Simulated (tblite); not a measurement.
## Saddle-point search of P₃H₅

The run: saddle-point search of P₃H₅ (triphosphine), SMILES PPP. Method and program: GFN2-xTB saddle search (eigenvector following) and harmonic vibrations, gas phase (tblite 0.8.0).

The run did not end well.

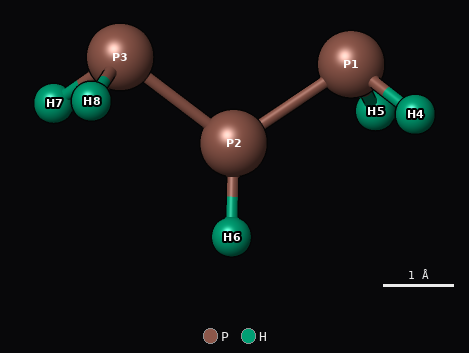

Figure 1. The structure as given in the input (ball-and-stick view, seen at a tilt; atoms are numbered from 1 in the order of the input). Bond lengths as drawn: H–P 1.35 to 1.40 Å and P–P 2.10 Å.

Input file:
```
{"job": {"xc": "GFN2-xTB", "basis": "xTB", "kind": "saddle"}, "charge": 0, "multiplicity": 1}
P      1.857708     0.341023    -0.249634
P     -0.081319    -0.336092     0.171115
P     -1.511249     1.083659    -0.406225
H      2.442158    -0.034143     0.964082
H      2.325267    -0.803757    -0.905149
H     -0.367051    -1.528921     0.737514
H     -2.382735     0.215876    -1.071311
H     -2.282777     1.062355     0.759608
```

The first line tells a small driver script what to run in tblite; the rest is the geometry in Å.

Run on 1 CPU thread, shared host.

Launched with:
```bash
OMP_NUM_THREADS=1 python <driver script> task.json out
```

Log:
```
step      E/eV     max force
  0    -273.82365   0.0205
  1    -273.82279   0.0530
  2    -273.82352   0.0318
  3    -273.82330   0.0666
  4    -273.82363   0.0663
  5    -273.82379   0.0632
  6    -273.82434   0.1107
  7    -273.82529   0.1600
  8    -273.82668   0.2120
  9    -273.82855   0.2667
 10    -273.83117   0.3264
 11    -273.83369   0.3752
 12    -273.83682   0.4276
 13    -273.84137   0.4923
 14    -273.84586   0.5475
 15    -273.85067   0.6013
 16    -273.85594   0.6543
 17    -273.86214   0.7109
 18    -273.86919   0.7694
 19    -273.87629   0.8233
 20    -273.88347   0.8731
 21    -273.89194   0.9256
 22    -273.90086   0.9774
 23    -273.90935   1.0221
 24    -273.91749   1.0621
 25    -273.92523   1.0971
 26    -273.93173   1.1240
 27    -273.93851   1.1498
 28    -273.94551   1.1751
 29    -273.95261   1.1999
 30    -273.95953   1.2209
 31    -273.97017   1.2510
 32    -273.97822   1.2712
 33    -273.98499   1.2868
 34    -273.99177   1.3002
 35    -273.99862   1.3127
 36    -274.00583   1.3251
 37    -274.01294   1.3355
 38    -274.01990   1.3440
 39    -274.02701   1.3521
 40    -274.03427   1.3579
 41    -274.04136   1.3621
 42    -274.04835   1.3653
 43    -274.05543   1.3671
 44    -274.06265   1.3675
 45    -274.07006   1.3675
 46    -274.07999   1.3636
 47    -274.09415   1.3555
 48    -274.11485   1.3356
 49    -274.14624   1.2931
 50    -274.19773   1.1973
 51    -274.26383   1.0426
 52    -274.35459   0.7454
 53    -274.48052   0.6536
 54    -274.57432   0.6474
 55    -274.65269   0.6522
 56    -274.72743   0.4548
 57    -274.77966   0.3524
 58    -274.82420   0.2430
 59    -274.85457   0.1617
 60    -274.85782   0.4319
 61    -274.86044   0.0941
 62    -274.86369   0.0839
 63    -274.86649   0.1650
 64    -274.86550   0.0323
 65    -274.86708   0.0478
 66    -274.86795   0.0319
 67    -274.86963   0.0906
 68    -274.86893   0.0230
 69    -274.87207   0.0253
 70    -274.87356   0.0290
lowest wavenumbers (cm-1): -133.2 -111.6 144.9 466.7 487.5 611.0
```

Trajectory as extended XYZ (Å, eV, eV/Å), 12 frames, from step=0 to step=70:
```
8
Properties=species:S:1:pos:R:3:forces:R:3 step=0 energy=-273.82365
P     1.8577    0.3410   -0.2496   -0.0030  -0.0170   0.0060
P    -0.0813   -0.3361    0.1711   -0.0040   0.0040   0.0150
P    -1.5112    1.0837   -0.4062   -0.0030   0.0000  -0.0040
H     2.4422   -0.0341    0.9641    0.0040   0.0090  -0.0180
H     2.3253   -0.8038   -0.9051   -0.0060   0.0080   0.0140
H    -0.3671   -1.5289    0.7375   -0.0030  -0.0010  -0.0140
H    -2.3827    0.2159   -1.0713    0.0070  -0.0040  -0.0070
H    -2.2828    1.0624    0.7596    0.0100   0.0010   0.0090
8
Properties=species:S:1:pos:R:3:forces:R:3 step=6 energy=-273.82434
P     1.8536    0.3375   -0.2577   -0.0010  -0.0070  -0.0150
P    -0.0815   -0.3299    0.1923    0.0060   0.0470   0.1000
P    -1.5085    1.0894   -0.3925    0.0000  -0.0070  -0.0160
H     2.4540   -0.0279    0.9508   -0.0040   0.0050  -0.0070
H     2.3127   -0.8119   -0.9083    0.0030  -0.0090  -0.0010
H    -0.3709   -1.5232    0.7552   -0.0030  -0.0240  -0.0520
H    -2.3602    0.2343   -1.0988   -0.0070  -0.0080  -0.0020
H    -2.2992    1.0317    0.7589    0.0060   0.0030  -0.0060
8
Properties=species:S:1:pos:R:3:forces:R:3 step=12 energy=-273.83682
P     1.8528    0.3343   -0.2647   -0.0020  -0.0260  -0.0540
P    -0.0794   -0.3143    0.2273    0.0240   0.1760   0.3890
P    -1.5084    1.0887   -0.3935   -0.0050  -0.0260  -0.0550
H     2.4549   -0.0250    0.9458   -0.0100   0.0060  -0.0320
H     2.3111   -0.8173   -0.9097    0.0050  -0.0280  -0.0160
H    -0.3718   -1.5286    0.7442   -0.0100  -0.0780  -0.1850
H    -2.3573    0.2374   -1.1059   -0.0160  -0.0260  -0.0160
H    -2.3020    1.0247    0.7565    0.0140   0.0030  -0.0310
8
Properties=species:S:1:pos:R:3:forces:R:3 step=19 energy=-273.87629
P     1.8501    0.3280   -0.2788    0.0010  -0.0500  -0.0990
P    -0.0779   -0.3023    0.2651    0.0440   0.3230   0.7560
P    -1.5070    1.0858   -0.3981   -0.0130  -0.0470  -0.1030
H     2.4488   -0.0004    0.9433   -0.0150   0.0030  -0.0680
H     2.3193   -0.8327   -0.8956    0.0000  -0.0510  -0.0320
H    -0.3748   -1.5478    0.7070   -0.0140  -0.1280  -0.3580
H    -2.3666    0.2409   -1.1022   -0.0230  -0.0520  -0.0320
H    -2.2919    1.0285    0.7593    0.0200   0.0010  -0.0640
8
Properties=species:S:1:pos:R:3:forces:R:3 step=25 energy=-273.92523
P     1.8442    0.3199   -0.2965    0.0040  -0.0640  -0.1240
P    -0.0773   -0.2963    0.3026    0.0600   0.4170   1.0130
P    -1.5028    1.0851   -0.3944   -0.0220  -0.0600  -0.1310
H     2.4448    0.0286    0.9348   -0.0140  -0.0020  -0.0970
H     2.3257   -0.8500   -0.8829   -0.0140  -0.0700  -0.0370
H    -0.3776   -1.5642    0.6867   -0.0140  -0.1460  -0.4960
H    -2.3681    0.2588   -1.1119   -0.0190  -0.0800  -0.0370
H    -2.2888    1.0180    0.7616    0.0180   0.0040  -0.0910
8
Properties=species:S:1:pos:R:3:forces:R:3 step=31 energy=-273.97017
P     1.8418    0.3161   -0.3026   -0.0010  -0.0680  -0.1310
P    -0.0761   -0.2858    0.3390    0.0670   0.4610   1.1610
P    -1.5018    1.0823   -0.3968   -0.0220  -0.0670  -0.1370
H     2.4419    0.0255    0.9286    0.0000   0.0020  -0.1140
H     2.3338   -0.8479   -0.8913   -0.0420  -0.0910  -0.0360
H    -0.3783   -1.5678    0.6903   -0.0100  -0.1410  -0.5980
H    -2.3715    0.2696   -1.1243   -0.0020  -0.1110  -0.0350
H    -2.2897    1.0079    0.7570    0.0110   0.0140  -0.1100
8
Properties=species:S:1:pos:R:3:forces:R:3 step=38 energy=-274.01990
P     1.8354    0.3142   -0.3047   -0.0050  -0.0720  -0.1250
P    -0.0759   -0.2778    0.3829    0.0700   0.4940   1.2480
P    -1.4971    1.0762   -0.4020   -0.0210  -0.0700  -0.1300
H     2.4379    0.0139    0.9218    0.0240   0.0060  -0.1290
H     2.3422   -0.8350   -0.9104   -0.0790  -0.1120  -0.0270
H    -0.3798   -1.5734    0.7041   -0.0030  -0.1260  -0.6870
H    -2.3739    0.2805   -1.1399    0.0220  -0.1460  -0.0250
H    -2.2887    1.0013    0.7482   -0.0090   0.0260  -0.1250
8
Properties=species:S:1:pos:R:3:forces:R:3 step=44 energy=-274.06265
P     1.8278    0.3115   -0.3105   -0.0110  -0.0730  -0.1090
P    -0.0755   -0.2716    0.4208    0.0720   0.5020   1.2700
P    -1.4911    1.0722   -0.4032   -0.0190  -0.0720  -0.1130
H     2.4307    0.0118    0.9146    0.0610   0.0080  -0.1400
H     2.3461   -0.8287   -0.9235   -0.1070  -0.1290  -0.0140
H    -0.3817   -1.5784    0.7156    0.0050  -0.1020  -0.7470
H    -2.3708    0.2940   -1.1567    0.0400  -0.1760  -0.0110
H    -2.2854    0.9892    0.7429   -0.0410   0.0430  -0.1370
8
Properties=species:S:1:pos:R:3:forces:R:3 step=50 energy=-274.19773
P     1.8067    0.3026   -0.3243   -0.0230  -0.0530  -0.0440
P    -0.0748   -0.2534    0.5237    0.0680   0.4230   1.1180
P    -1.4771    1.0611   -0.4051   -0.0160  -0.0550  -0.0510
H     2.4196    0.0175    0.8951    0.1500   0.0170  -0.1430
H     2.3443   -0.8272   -0.9406   -0.1870  -0.1620   0.0240
H    -0.3684   -1.5965    0.7150    0.0110  -0.0010  -0.8030
H    -2.3671    0.3252   -1.1915    0.1150  -0.2510   0.0400
H    -2.2833    0.9706    0.7278   -0.1180   0.0820  -0.1410
8
Properties=species:S:1:pos:R:3:forces:R:3 step=57 energy=-274.77966
P     1.7941    0.3397   -0.2396    0.0240  -0.0600   0.0360
P    -0.0721   -0.1691    0.7698   -0.0560  -0.1490   0.0380
P    -1.4609    1.0308   -0.4221   -0.1080  -0.1170   0.0620
H     2.5319   -0.0505    0.8772    0.0280   0.0500  -0.0790
H     2.1007   -0.8467   -0.9153   -0.1980   0.0100   0.1040
H    -0.2838   -1.4896    0.3411   -0.0120   0.2790  -0.2150
H    -2.2610    0.0720   -1.0665    0.2700  -0.0530   0.1950
H    -2.3488    1.1133    0.6555    0.0520   0.0400  -0.1420
8
Properties=species:S:1:pos:R:3:forces:R:3 step=63 energy=-274.86649
P     1.7614    0.3280   -0.2572    0.0740  -0.1420   0.0400
P    -0.0660   -0.1532    0.8391   -0.0080  -0.0270  -0.0260
P    -1.4339    1.0690   -0.3485   -0.0120  -0.0210   0.0150
H     2.5871   -0.0082    0.8196   -0.0680   0.0420  -0.0940
H     1.9322   -0.9303   -0.8455   -0.0090   0.0990   0.0720
H    -0.3276   -1.3715    0.2137    0.0050   0.0310  -0.0160
H    -2.0282    0.0219   -1.0506    0.0000   0.0090   0.0240
H    -2.4250    1.0442    0.6293    0.0170   0.0090  -0.0150
8
Properties=species:S:1:pos:R:3:forces:R:3 step=70 energy=-274.87356
P     1.7656    0.3261   -0.2484   -0.0040   0.0000  -0.0050
P    -0.0743   -0.1854    0.8135   -0.0020  -0.0140  -0.0120
P    -1.4335    1.0500   -0.3700   -0.0240  -0.0160   0.0030
H     2.5769    0.0165    0.8383   -0.0010   0.0180   0.0090
H     1.9645   -0.9293   -0.8164    0.0160  -0.0130   0.0140
H    -0.3180   -1.3805    0.1417    0.0010   0.0000  -0.0220
H    -2.0904   -0.0062   -0.9982   -0.0090   0.0140   0.0210
H    -2.3908    1.1089    0.6393    0.0230   0.0130  -0.0070
```

Outcome:

- outcome: not converged
- total energy: −274.8736 eV
- point group: Cs
- wall time: 11 s
- peak memory: 0.18 GiB

What went wrong:

The run did not converge. At least one of its steps failed, so the values that rest on that step are not results.

Hardware: one thread of Intel Xeon at 2.5 GHz. The machine was shared with other jobs.
